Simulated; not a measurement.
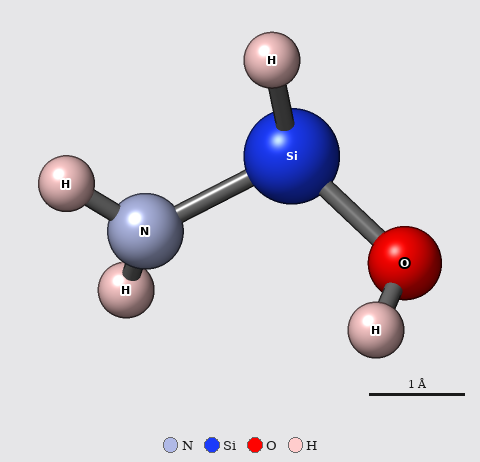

The structure as given in the input (ball-and-stick view, seen at a tilt).

## Run report: SiNH$_{4}$O, frequency calculation

SiNH$_{4}$O, multiplicity 2, computed with MP2/6-31G*, UHF.

The geometry was optimised with MP2/6-31G*.

**Input file**
```yaml
basis:
  gaussian:
    orbitals: "6-31G*"
crystal:
  periodic: [false, false, false]
  atoms:
    - {symbol: N, position_ang: [-0.687476, 0.561182, -0.583236]}
    - {symbol: Si, position_ang: [0.307782, 0.161517, 0.781613]}
    - {symbol: O, position_ang: [1.653256, -0.699498, 0.274992]}
    - {symbol: H, position_ang: [-0.379109, 1.239945, -1.269331]}
    - {symbol: H, position_ang: [-1.692634, 0.601015, -0.458938]}
    - {symbol: H, position_ang: [-0.605083, -0.623148, 1.668955]}
    - {symbol: H, position_ang: [1.464463, -1.309112, -0.459656]}
magnetization:
  spin_polarized: true
  initial_magnetization: 1
correlation:
  method: mp2
phonons:
  temperatures: {t_min: 298.15, t_max: 298.15, t_step: 1}
```

Run on 1 thread of Intel Xeon (Granite Rapids), 16 GiB of memory available, shared host.

Launched with:
```bash
dft run run.yaml --threads 1 --pin off --max-ram 3480MiB --events-out events.jsonl --progress --plain --runs-dir runs
```

**Log**
```
Functional definition: HF
  name "HF"
  exchange = exact_x
  correlation = 0
these checks for a lower state are left out or cut short: cluster_reference
605 factors; integrals over basis functions are off by at most 4.2e-4 eV
mean field evaluation 1: about -11440.7469 eV, gradient 2.9e1 eV
mean field evaluation 2: about -11440.7906 eV, gradient 2.9e1 eV
mean field evaluation 4: about -11444.2311 eV, gradient 2.3e0 eV
mean field evaluation 8: about -11444.2963 eV, gradient 3.6e-1 eV
mean field evaluation 16: about -11444.2989 eV, gradient 1.3e-6 eV
mean field -11444.29885993 eV, -420.5702258781 hartree, gradient 1.3e-6 eV, S^2 0.753324; 0 other end points of the search recorded, 0 dependent functions left out
7 core orbitals not correlated: weight in the atoms' cores, before any rotation towards them, 1.000 or more for the frozen orbitals, at most 0.000 for the correlated occupied ones
reference -11444.29885993 eV, -420.5702258781 hartree; 10, 9 occupied and 40, 41 virtual orbitals, 605 factors
second order -11.26510017 eV of doubles, -0.00000000 eV of singles
the calculation of the forces begins
these checks for a lower state are left out or cut short: starts, cluster_reference, orbital_swaps, neighbouring_geometries, increment
605 factors; integrals over basis functions are off by at most 4.2e-4 eV
mean field -11444.29807054 eV, -420.5701968686 hartree, gradient 1.3e-6 eV, S^2 0.753320; 0 other end points of the search recorded, 0 dependent functions left out
[... from here on the field's lines of each further geometry are left out, up to the last ...]
7 core orbitals not correlated: weight in the atoms' cores, before any rotation towards them, 1.000 or more for the frozen orbitals, at most 0.000 for the correlated occupied ones
reference -11444.30111612 eV, -420.5703087915 hartree; 10, 9 occupied and 40, 41 virtual orbitals, 605 factors
second order -11.26275486 eV of doubles, -0.00000000 eV of singles
the calculation of the forces begins
these checks for a lower state are left out or cut short: starts, cluster_reference, orbital_swaps, neighbouring_geometries, increment
605 factors; integrals over basis functions are off by at most 4.2e-4 eV
mean field evaluation 352: about -11444.2964 eV, gradient 2.4e-6 eV
mean field -11444.29642285 eV, -420.5701363168 hartree, gradient 2.4e-6 eV, S^2 0.753325; 0 other end points of the search recorded, 0 dependent functions left out
7 core orbitals not correlated: weight in the atoms' cores, before any rotation towards them, 1.000 or more for the frozen orbitals, at most 0.000 for the correlated occupied ones
reference -11444.29642285 eV, -420.5701363168 hartree; 10, 9 occupied and 40, 41 virtual orbitals, 605 factors
second order -11.26744806 eV of doubles, -0.00000000 eV of singles
the calculation of the forces begins
Total energy: -11455.56396010 eV, -420.9842106734 hartree
Atom 0 at    -0.687476     0.561182    -0.583236 Å, force     0.000318    -0.000900     0.000466 eV/Å
Atom 1 at     0.307782     0.161517     0.781613 Å, force    -0.000280     0.000731     0.000401 eV/Å
Atom 2 at     1.653256    -0.699498     0.274992 Å, force     0.000520    -0.000748    -0.000419 eV/Å
Atom 3 at    -0.379109     1.239945    -1.269331 Å, force     0.000316     0.000340    -0.000441 eV/Å
Atom 4 at    -1.692634     0.601015    -0.458938 Å, force    -0.000940     0.000292     0.000184 eV/Å
Atom 5 at    -0.605083    -0.623148     1.668955 Å, force    -0.000184     0.000009    -0.000318 eV/Å
Atom 6 at     1.464463    -1.309112    -0.459656 Å, force     0.000251     0.000275     0.000127 eV/Å
Dipole moment:    -0.393781     0.108671    -0.344286 e Å
Vibrations: 209.51 222.84 385.78 471.25 676.79 774.13 811.40 884.88 933.27 964.38 1651.27 2237.86 3605.24 3713.11 3776.07 cm⁻¹, zero-point energy 1.321534 eV
Checks for a lower state left out: cluster_reference
```

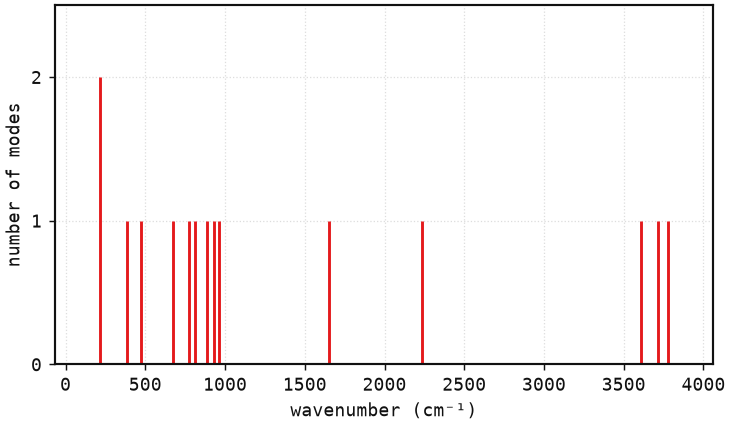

Harmonic vibrational wavenumbers from the force constants; neighbouring modes closer than 16 cm⁻¹ are counted in one stick. 15 modes from 210 to 3776 cm⁻¹, none imaginary.

**Results in brief**

| quantity | value |
| --- | --- |
| outcome | converged |
| total energy | −420.984211 hartree |
| SCF energy | −420.570226 hartree |
| MP2 energy | −420.984211 hartree |
| correlation energy | −0.413985 hartree |
| basis functions | 57 |
| largest force | 0.001 eV/Å |
| ⟨S²⟩ | 0.753 |
| SCF solution under orbital rotations | stable |
| zero-point energy | 0.048565 hartree |
| wavenumbers, lowest and highest | 210 and 3776 cm⁻¹ |
| wall time | 35 s |
| peak memory | 0.13 GiB |
